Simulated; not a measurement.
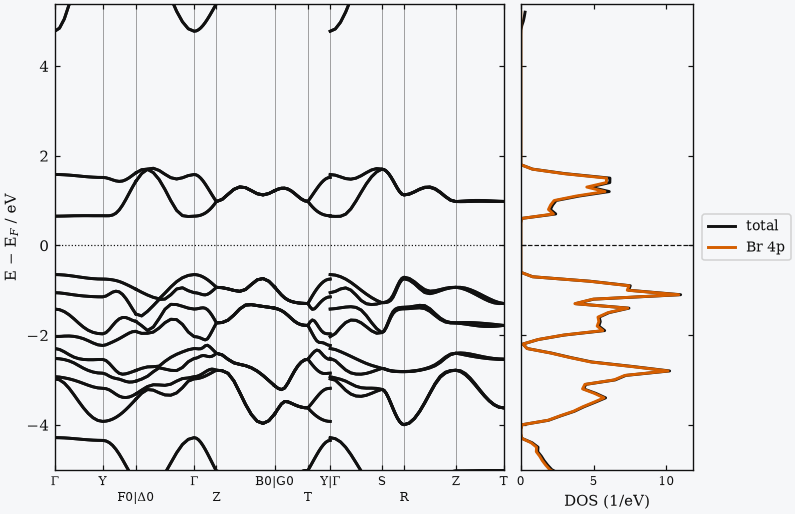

Band structure and density of states. Energies are counted from the Fermi level. The partial curves are projected on Löwdin-orthogonalised atomic shells.

System: Br, space group Cmce (No. 64), 4 atoms in the cell, solid type.

Space group Cmce (No. 64). a = 8.105 Å, b = 4.241 Å, c = 8.709 Å, α = 90.00°, β = 90.00°, γ = 90.00°
| atom | site | symmetry | x | y | z |
| --- | --- | --- | --- | --- | --- |
| Br | 8f | m.. | 0.5000 | 0.1432 | 0.6187 |

Computed with an electronic-structure code: DFT PBE, spin-orbit coupling, plane waves, PAW, 6×6×4 k mesh, 600 eV cutoff.

Metal, semiconductor or insulator, and what is the gap?

A semiconductor. The gap along this path is 1.29 eV, from the valence-band top at Γ to the conduction-band bottom between Δ0 and Γ; the smallest direct gap, at Γ, is only slightly larger at 1.30 eV.

Which states form the band edges?

By projected weight, the top eV of the valence band is Br 4p almost alone; the bottom eV of the conduction band is Br 4p almost alone.

How much do the top valence band and the lowest conduction band disperse along the path?

The top valence band spans 0.6 eV and the lowest conduction band 1.1 eV.

What are the direct gaps at Γ, S and T?

The direct gaps are 1.30 eV at Γ, 2.98 eV at S and 2.28 eV at T.

Time and hardware: a run of the calculation behind this (4 atoms in its input, 3 SCF iterations) took 3.4 min on 4 threads (processor not recorded). The program was a development build.
